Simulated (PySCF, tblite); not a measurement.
# C3H11GeNSi: geometry, infrared bands and NMR shifts

Aim: predict the infrared bands and NMR shifts of C3H11GeNSi (`C=C(C)[SiH2][NH][GeH3]`).

The runs use tblite 0.8.0 and PySCF 2.14.0, with density-fitted response routines of our own; the level of theory stands in each step. All values are computed, except where a source is named. Atoms count from 0, in the outputs and in this text.

**1. The starting structure**

17 atoms, charge 0, multiplicity 1; geometry from: force field or distance geometry start.

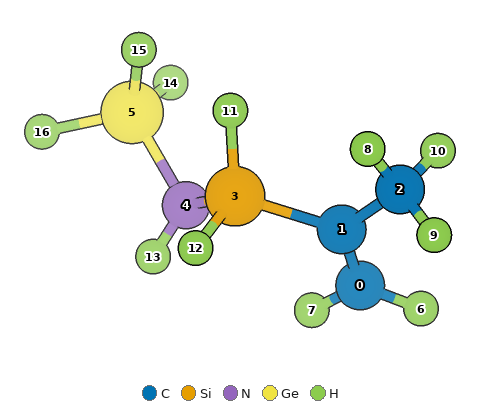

The starting geometry (carbon blue, silicon amber, nitrogen purple, germanium yellow, hydrogen green), atoms numbered; sticks join atoms by distance.

**2. Geometry optimisation with GFN2-xTB**

The job: settings as JSON, then the geometry in Å.

```
{"job": {"kind": "relax", "xc": "GFN2-xTB", "basis": "xTB"}, "charge": 0, "multiplicity": 1}
C     -1.670500     1.060300    -0.911700
C     -1.454600     0.099600    -0.038400
C     -2.397100    -1.017500     0.242800
Si     0.142200     0.112900     0.924600
N      1.435200     0.844400    -0.003300
Ge     2.970400    -0.197200    -0.057600
H     -2.578400     1.132500    -1.513400
H     -0.904000     1.824600    -1.018800
H     -2.025800    -1.632200     1.111500
H     -3.410700    -0.620900     0.509100
H     -2.388400    -1.673200    -0.635900
H      0.560900    -1.273500     1.265700
H     -0.099400     0.894000     2.163300
H      1.614200     1.834600     0.186500
H      3.224000    -0.564500    -1.543200
H      2.759900    -1.451700     0.848700
H      4.215000     0.639900     0.408600
```

Run with:

```console
$ OMP_NUM_THREADS=1 python probes_run.py task.json out
```

The driver reads the jobs from task.json and runs them one after another.

Output:

```text
step      E/eV     max force
  0    -505.42307    1.112
  1    -505.50870    0.790
  2    -505.58635    1.234
  3    -505.63172    0.690
  4    -505.66427    0.299
  5    -505.67488    0.266
  6    -505.69067    0.298
  7    -505.70661    0.358
  8    -505.72405    0.377
  9    -505.73642    0.274
 10    -505.74567    0.256
 11    -505.75396    0.208
 12    -505.76290    0.233
 13    -505.77183    0.254
 14    -505.78054    0.297
 15    -505.78859    0.232
 16    -505.79478    0.176
 17    -505.79859    0.129
 18    -505.80081    0.218
 19    -505.80229    0.151
 20    -505.80418    0.125
 21    -505.80640    0.091
 22    -505.80739    0.090
 23    -505.80871    0.080
 24    -505.80979    0.082
 25    -505.81064    0.065
 26    -505.81119    0.059
 27    -505.81175    0.062
 28    -505.81260    0.092
 29    -505.81385    0.128
 30    -505.81521    0.128
 31    -505.81633    0.092
 32    -505.81730    0.089
 33    -505.81841    0.108
 34    -505.81983    0.099
 35    -505.82136    0.106
 36    -505.82254    0.075
 37    -505.82327    0.078
 38    -505.82392    0.083
 39    -505.82469    0.066
 40    -505.82553    0.082
 41    -505.82640    0.121
 42    -505.82731    0.134
 43    -505.82822    0.104
 44    -505.82905    0.069
 45    -505.82973    0.059
 46    -505.83026    0.064
 47    -505.83080    0.084
 48    -505.83151    0.089
 49    -505.83241    0.091
 50    -505.83328    0.074
 51    -505.83397    0.073
 52    -505.83459    0.085
 53    -505.83534    0.084
 54    -505.83639    0.115
 55    -505.83756    0.109
 56    -505.83866    0.084
 57    -505.83960    0.085
 58    -505.84067    0.084
 59    -505.84212    0.108
 60    -505.84505    0.129
 61    -505.84865    0.134
 62    -505.85166    0.262
 63    -505.83960    0.590
 64    -505.85628    0.148
 65    -505.85803    0.093
 66    -505.86148    0.172
 67    -505.86639    0.269
 68    -505.86992    0.140
 69    -505.87486    0.135
 70    -505.87845    0.136
 71    -505.88317    0.143
 72    -505.88673    0.139
 73    -505.89054    0.179
 74    -505.89336    0.146
 75    -505.89582    0.275
 76    -505.89855    0.166
 77    -505.90206    0.069
 78    -505.90395    0.077
 79    -505.90560    0.082
 80    -505.90696    0.082
 81    -505.90846    0.100
 82    -505.90956    0.068
 83    -505.91046    0.081
 84    -505.91111    0.065
 85    -505.91173    0.049
 86    -505.91249    0.046
 87    -505.91342    0.061
 88    -505.91446    0.066
 89    -505.91554    0.065
 90    -505.91634    0.083
 91    -505.91690    0.094
 92    -505.91761    0.049
 93    -505.91826    0.059
 94    -505.91879    0.070
 95    -505.91955    0.067
 96    -505.92033    0.075
 97    -505.92116    0.061
 98    -505.92187    0.043
 99    -505.92226    0.053
100    -505.92242    0.061
101    -505.92266    0.033
102    -505.92294    0.032
103    -505.92334    0.037
104    -505.92348    0.044
105    -505.92380    0.052
106    -505.92404    0.042
107    -505.92429    0.033
108    -505.92448    0.032
109    -505.92470    0.037
110    -505.92502    0.044
111    -505.92556    0.054
112    -505.92634    0.078
113    -505.92719    0.059
114    -505.92786    0.054
115    -505.92841    0.052
116    -505.92888    0.067
117    -505.92927    0.047
118    -505.92974    0.057
119    -505.93032    0.049
120    -505.93117    0.082
121    -505.93264    0.094
122    -505.93446    0.107
123    -505.93644    0.109
124    -505.93792    0.130
125    -505.93653    0.244
126    -505.93993    0.098
127    -505.94053    0.090
128    -505.94171    0.051
129    -505.94201    0.053
130    -505.94238    0.058
131    -505.94281    0.042
132    -505.94307    0.097
133    -505.94343    0.090
134    -505.94404    0.057
135    -505.94431    0.048
136    -505.94465    0.040
137    -505.94491    0.043
138    -505.94522    0.041
139    -505.94542    0.028
140    -505.94556    0.026
141    -505.94569    0.027
142    -505.94582    0.031
143    -505.94594    0.023
144    -505.94604    0.035
145    -505.94614    0.046
146    -505.94629    0.047
147    -505.94650    0.041
148    -505.94672    0.032
149    -505.94689    0.034
150    -505.94705    0.041
151    -505.94721    0.040
152    -505.94735    0.031
153    -505.94744    0.018
154    -505.94748    0.016
155    -505.94753    0.021
156    -505.94759    0.021
157    -505.94767    0.025
158    -505.94777    0.026
159    -505.94789    0.026
160    -505.94802    0.030
161    -505.94818    0.030
162    -505.94836    0.033
163    -505.94860    0.044
164    -505.94891    0.054
165    -505.94929    0.050
166    -505.94979    0.041
167    -505.95042    0.063
168    -505.95103    0.065
169    -505.95150    0.055
170    -505.95168    0.061
171    -505.95194    0.047
172    -505.95215    0.041
173    -505.95280    0.041
174    -505.95326    0.054
175    -505.95389    0.059
176    -505.95436    0.047
177    -505.95473    0.032
178    -505.95489    0.044
179    -505.95508    0.027
180    -505.95517    0.019
181    -505.95524    0.026
182    -505.95533    0.031
183    -505.95549    0.036
184    -505.95572    0.037
185    -505.95602    0.037
186    -505.95631    0.026
187    -505.95650    0.025
188    -505.95661    0.018
189    -505.95663    0.037
190    -505.95666    0.020
191    -505.95673    0.016
192    -505.95674    0.014
193    -505.95678    0.019
194    -505.95681    0.017
195    -505.95686    0.013
196    -505.95689    0.011
197    -505.95693    0.013
198    -505.95695    0.016
199    -505.95697    0.016
200    -505.95698    0.010
```

The steps of the relaxation: (not every step is listed)

```
step  energy from step 0 (eV)  largest force (eV/Å)
   0                   0.0000                1.1119
   1                  -0.0856                0.7901
   2                  -0.1633                1.2342
   3                  -0.2086                0.6904
   4                  -0.2412                0.2991
   5                  -0.2518                0.2661
   6                  -0.2676                0.2981
   7                  -0.2835                0.3577
   8                  -0.3010                0.3774
  26                  -0.3881                0.0586
  44                  -0.4060                0.0695
  62                  -0.4286                0.2619
  80                  -0.4839                0.0819
  98                  -0.4988                0.0427
 116                  -0.5058                0.0673
 134                  -0.5210                0.0573
 152                  -0.5243                0.0314
 170                  -0.5286                0.0611
 188                  -0.5335                0.0179
 195                  -0.5338                0.0134
 196                  -0.5338                0.0110
 197                  -0.5339                0.0132
 198                  -0.5339                0.0158
 199                  -0.5339                0.0155
 200                  -0.5339                0.0096
```

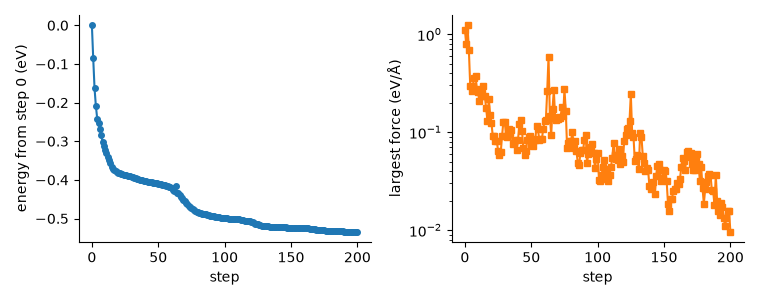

Energy and largest force along the relaxation.

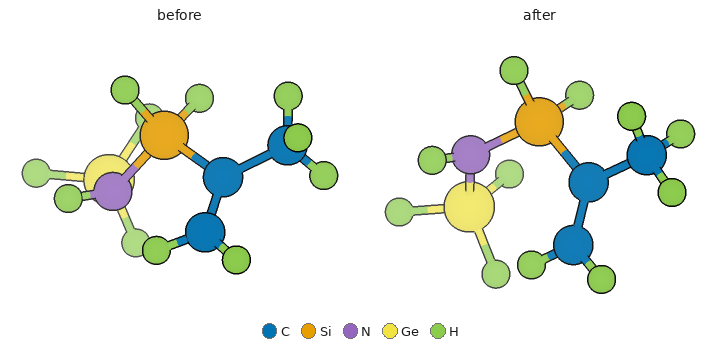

The geometry before (left) and after (right).

Distances of close pairs at the start and the end, largest changes first:

```
   bond  before (Å)  after (Å)  change (Å)
Ge5–H16       1.571      1.498      -0.073
Ge5–H15       1.562      1.492      -0.070
Ge5–H14       1.551      1.505      -0.046
 N4–Ge5       1.856      1.810      -0.046
  C2–H8       1.127      1.089      -0.038
  C2–H9       1.121      1.088      -0.032
 C1–Si3       1.865      1.893      +0.029
Si3–H11       1.488      1.466      -0.022
```

The end geometry stands in the next job.

**3. Vibrational analysis with GFN2-xTB**

The job: settings as JSON, then the geometry in Å.

```
{"job": {"kind": "ir", "xc": "GFN2-xTB", "basis": "xTB"}, "charge": 0, "multiplicity": 1}
C     -1.110037     0.650248    -1.134657
C     -1.261363    -0.050920    -0.019576
C     -2.553384    -0.742891     0.294108
Si     0.111783    -0.239750     1.270269
N      1.565161     0.631152     0.897359
Ge     2.803543     0.181437    -0.343987
H     -1.896893     0.757238    -1.867740
H     -0.182144     1.151539    -1.366421
H     -2.945391    -0.386645     1.245594
H     -3.298456    -0.572982    -0.481017
H     -2.386279    -1.814366     0.393086
H      0.494435    -1.651199     1.376894
H     -0.340643     0.311583     2.555182
H      1.523378     1.615283     1.111271
H      2.330105     0.343619    -1.763511
H      3.157148    -1.249086    -0.112100
H      3.982037     1.077771    -0.116279
```

Output:

```text
mode    cm-1     km/mol
  1      32.1      0.05
  2      43.9      0.38
  3      77.0      0.61
  4     135.7      1.02
  5     148.8      2.59
  6     157.2      1.65
  7     282.2      7.08
  8     304.4      6.89
  9     346.8     62.96
 10     386.3     25.44
 11     490.2     30.00
 12     526.2     38.49
 13     553.2    106.44
 14     591.7     96.60
 15     636.0     23.02
 16     662.2    147.76
 17     688.5      9.92
 18     746.0    317.49
 19     752.0    286.01
 20     773.1    318.01
 21     816.2    212.53
 22     847.9    136.52
 23     907.3     35.23
 24     918.4    180.69
 25     962.8      5.74
 26    1012.5     14.95
 27    1039.0      0.29
 28    1149.5    177.99
 29    1218.5      5.45
 30    1398.8      1.29
 31    1421.5      3.09
 32    1481.8      6.89
 33    1491.3      2.62
 34    1684.5      7.14
 35    1931.2    214.73
 36    2008.0    455.20
 37    2072.7    389.96
 38    2196.3    363.81
 39    2220.1    318.65
 40    3004.6     32.83
 41    3017.4     36.13
 42    3021.4     27.90
 43    3056.9     42.25
 44    3075.9     73.80
 45    3447.0      2.51
```

Which atoms move in the most intense modes:

```
cm⁻¹  km/mol                         atoms
 746   317.5  H11 43 %, H12 41 %, Si3 11 %
 752   286.0            H12 48 %, H11 28 %
 773   318.0  H16 32 %, H15 31 %, H14 18 %
1931   214.7            H14 80 %, H16 14 %
2008   455.2  H16 67 %, H14 18 %, H15 13 %
2073   390.0            H15 79 %, H16 18 %
2196   363.8                      H12 97 %
2220   318.6                      H11 96 %
```

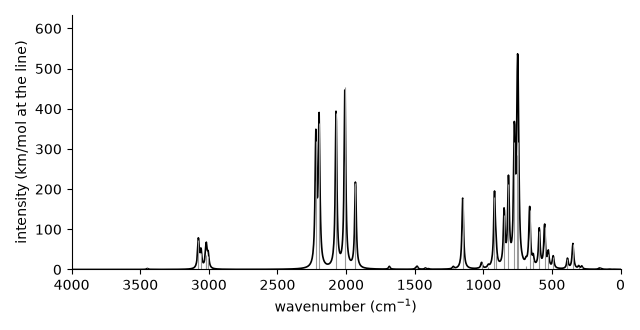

The infrared spectrum from these modes, unscaled. Lines are broadened to a width of 14 cm⁻¹ (Lorentzian).

**4. NMR shieldings: PBE0/pcSseg-1**

Same as in step 3 but for these lines:

```diff
@@ -1,2 +1,2 @@
-{"job": {"kind": "ir", "xc": "GFN2-xTB", "basis": "xTB"}, "charge": 0, "multiplicity": 1}
+{"job": {"kind": "nmr", "xc": "PBE0", "basis": "pcSseg-1"}, "charge": 0, "multiplicity": 1}
 C     -1.110037     0.650248    -1.134657
```

Level: GIAO PBE0/pcSseg-1 NMR shielding, non-relativistic, gas phase.

Output:

```text
coarse grid: 61680 points
cycle   1  E = -2541.2373898587  dE = -2.461e-01  |g| = 9.745e-01  |ddm| = 3.748e+00
cycle   2  E = -2541.1704779792  dE =  6.691e-02  |g| = 1.082e+00  |ddm| = 1.209e+00
cycle   3  E = -2541.3289515818  dE = -1.585e-01  |g| = 1.688e-01  |ddm| = 8.272e-01
cycle   4  E = -2541.3344544519  dE = -5.503e-03  |g| = 6.188e-02  |ddm| = 1.727e-01
cycle   5  E = -2541.3351393757  dE = -6.849e-04  |g| = 6.410e-03  |ddm| = 5.262e-02
cycle   6  E = -2541.3351465644  dE = -7.189e-06  |g| = 3.122e-03  |ddm| = 8.749e-03
final grid: 128672 points
cycle   7  E = -2541.3350913640  dE =  4.690e-06  |g| = 5.298e-03  |ddm| = 7.108e-03
cycle   8  E = -2541.3350757923  dE =  1.557e-05  |g| = 9.396e-03  |ddm| = 1.162e-02
cycle   9  E = -2541.3350985409  dE = -2.275e-05  |g| = 3.774e-04  |ddm| = 7.506e-03
cycle  10  E = -2541.3350985759  dE = -3.499e-08  |g| = 4.675e-05  |ddm| = 3.737e-04
cycle  11  E = -2541.3350985763  dE = -4.388e-10  |g| = 1.050e-05  |ddm| = 4.519e-05
converged SCF energy = -2541.3350985763

GIAO shielding tensors (ppm)
atom      isotropic    diamagn.    paramagn.     s11        s22        s33       span
  0 C       53.664     255.988    -202.324    -60.104     68.031    153.065    213.169
  1 C       33.340     265.877    -232.537    -78.933      9.386    169.566    248.499
  2 C      162.603     246.633     -84.030    149.829    150.595    187.384     37.556
  3 Si     384.867     882.927    -498.060    329.139    381.500    443.961    114.822
  4 N      273.399     328.392     -54.993    256.177    259.212    304.808     48.631
  5 Ge    1469.265    2755.762   -1286.497   1333.655   1413.095   1661.044    327.390
  6 H       25.570      32.092      -6.522     22.973     25.104     28.632      5.659
  7 H       26.005      34.983      -8.978     23.151     25.210     29.654      6.504
  8 H       29.862      28.799       1.063     25.800     28.576     35.209      9.409
  9 H       29.770      29.277       0.493     26.061     28.381     34.869      8.808
 10 H       29.842      29.470       0.372     25.779     28.620     35.128      9.349
 11 H       26.939      31.373      -4.434     22.834     26.690     31.292      8.458
 12 H       26.716      30.631      -3.915     22.258     25.898     31.993      9.735
 13 H       32.240      33.982      -1.742     22.413     29.156     45.152     22.739
 14 H       26.930      29.944      -3.013     19.049     23.553     38.189     19.140
 15 H       27.381      29.284      -1.904     20.705     23.093     38.344     17.639
 16 H       27.196      28.192      -0.997     20.274     22.403     38.911     18.637
```

Run time: 55 s. Hardware: 1 thread of Intel Xeon Platinum 8259CL at 2.50GHz, shared host; peak memory 0.99 GiB.

The references, computed at this level on geometries of the same kind, shield at (ppm): 1H TMS 31.72, 13C TMS 186.9, 29Si TMS 349.2, 15N NH3 267.7, 73Ge GeMe4 1331. Their shielding less the atom's gives the shift. The references are single molecules in the gas phase, so shifts against H2O, NH3, PH3, H3PO4 or CFCl3 are not on the usual liquid scales and can be off by tens of ppm. Atoms listed in one row are averaged.

```
        atoms                              environment  σ (ppm)  δ (ppm)
           C1          fully substituted alkene carbon     33.3    153.6
           C0                     terminal =CH2 carbon     53.7    133.3
           C2                    allylic methyl carbon    162.6     24.3
           H6       hydrogen on a terminal =CH2 carbon    25.57     6.15
           H7       hydrogen on a terminal =CH2 carbon    26.01     5.71
     H11, H12     hydrogen on a silicon bonded to C, N    26.83     4.89
H14, H15, H16      hydrogen on a germanium bonded to N    27.17     4.55
  H8, H9, H10     hydrogen on an allylic methyl carbon    29.82     1.89
          H13  hydrogen on a nitrogen bonded to Ge, Si    32.24    -0.52
          Si3              silicon bonded to C, N, 2 H    384.9    -35.7
           N4             nitrogen bonded to Ge, Si, H    273.4     -5.7
          Ge5               germanium bonded to N, 3 H     1469     -138
```

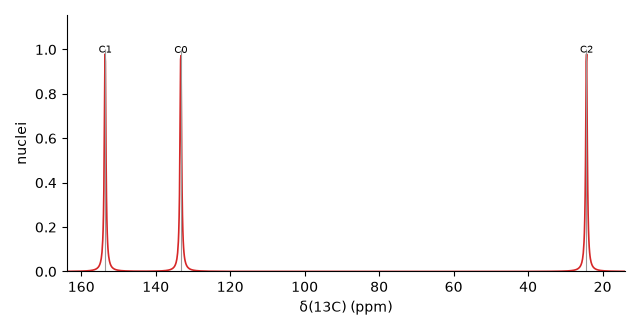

13C lines at the computed shifts, without couplings. Lines are broadened to a width of 0.52 ppm (Lorentzian).

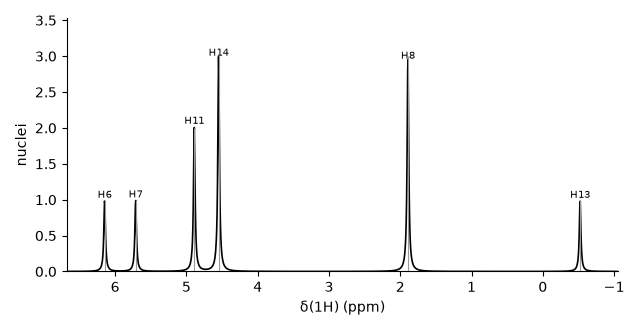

1H lines at the computed shifts, without couplings. Lines are broadened to a width of 0.03 ppm (Lorentzian).

The run also stored atomic charges by several schemes (e):

```
atoms  Mulliken    IAO  Hirshfeld  ESP fit
   C0     -0.10  -0.31      -0.11    -0.53
   C1     -0.61  -0.27      -0.09     0.16
   C2     -0.19  -0.42      -0.12    -0.50
  Si3      0.83   0.87       0.35     0.38
   N4     -0.88  -0.90      -0.33    -0.70
  Ge5      0.44   0.63       0.35     0.38
```

IAO charges:

C0 -0.31; C1 -0.27; C2 -0.42; Si3 0.87; N4 -0.90; Ge5 0.63; H6 0.14; H7 0.14; H8 0.15; H9 0.14; H10 0.15; H11 -0.14; H12 -0.14; H13 0.26; H14 -0.12; H15 -0.10; H16 -0.10

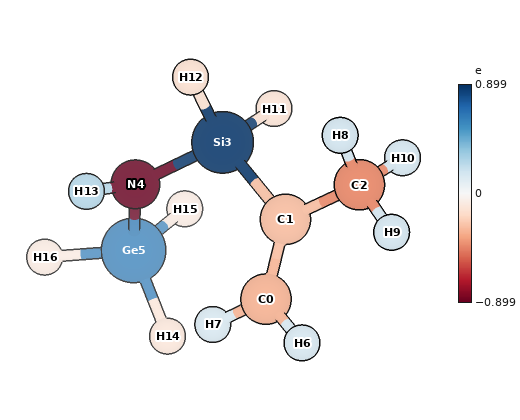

IAO charges, as colours on the atoms.

Mayer bond orders: C0–C1 1.98, C1–C2 1.04, C1–Si3 0.82, Si3–N4 0.98, N4–Ge5 0.87.

Orbitals, density, ELF and potential are computed afterwards from the orbital file.

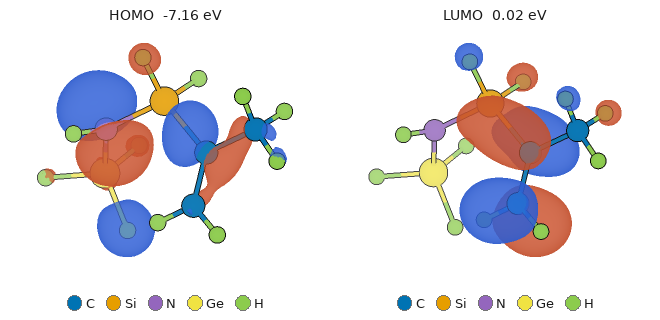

PBE0/pcSseg-1 orbitals near the gap, drawn at the value that encloses 70 % of each; the two colours are the two signs.

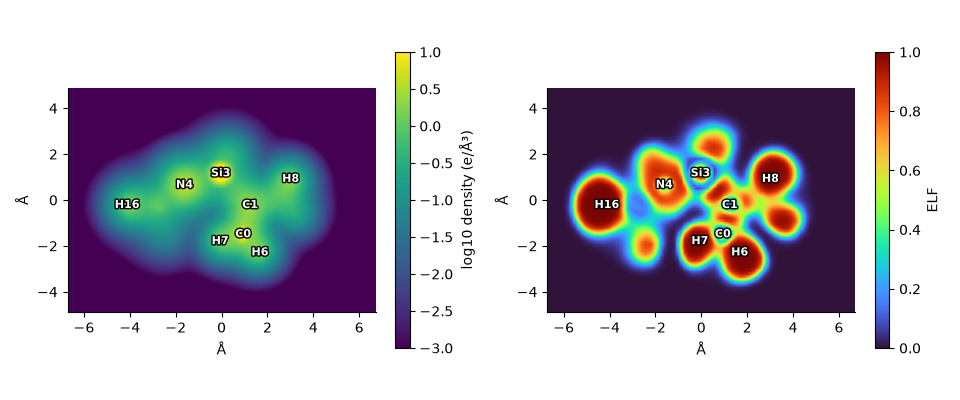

Density (left) and ELF (right) in a plane through or near 8 of the atoms.

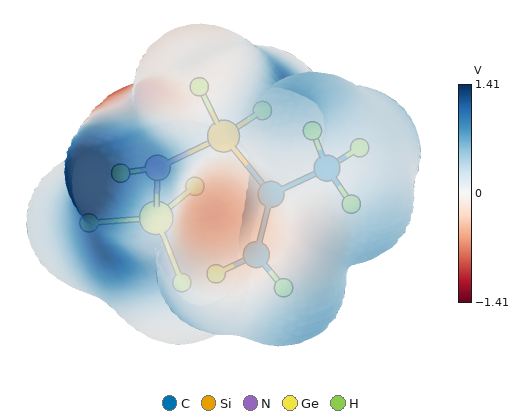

Electrostatic potential on the surface of density 0.002 e/bohr³; red is low, blue high. It runs from -0.83 V near N4 to 1.41 V near H13.

**5. Summary of results**

| quantity | value |
| --- | --- |
| strongest single infrared mode (GFN2-xTB) | 2008 cm⁻¹, 455 km/mol |
| zero-point energy (GFN2-xTB) | 76.8 kcal/mol |
| 13C shifts against TMS (PBE0/pcSseg-1) | 153.6, 133.3, 24.3 ppm |
| 1H shifts against TMS (PBE0/pcSseg-1, means over atoms taken as alike) | 6.15, 5.71, 4.89, 4.55, 1.89, -0.52 ppm |
| 29Si shifts against TMS (PBE0/pcSseg-1) | -35.7 ppm |
| 15N shifts against NH3 (PBE0/pcSseg-1) | -5.7 ppm |
| 73Ge shifts against GeMe4 (PBE0/pcSseg-1) | -138 ppm |
| surface potential, least and greatest | -0.83 V and 1.41 V |

What this shows: The optimisation took 200 steps and gained 0.534 eV; among the close pairs (by a distance rule), Ge5–H16 changed most, from 1.571 to 1.498 Å. No mode is imaginary among the 45: a minimum at this level. The strongest single mode, at 2008 cm⁻¹, moves mainly H16. Unscaled tight-binding wavenumbers are off by several per cent, some by more. Its intensities can rank the bands wrongly. The most deshielded carbon is C1 (fully substituted alkene carbon), at 153.6 ppm: the olefinic region. At PBE0/pcSseg-1: Shielding is most anisotropic at Ge5 (span 327 ppm, paramagnetic term -1286 ppm). Spin-orbit coupling is left out, which matters for shieldings and couplings at and beside the heavy atoms.
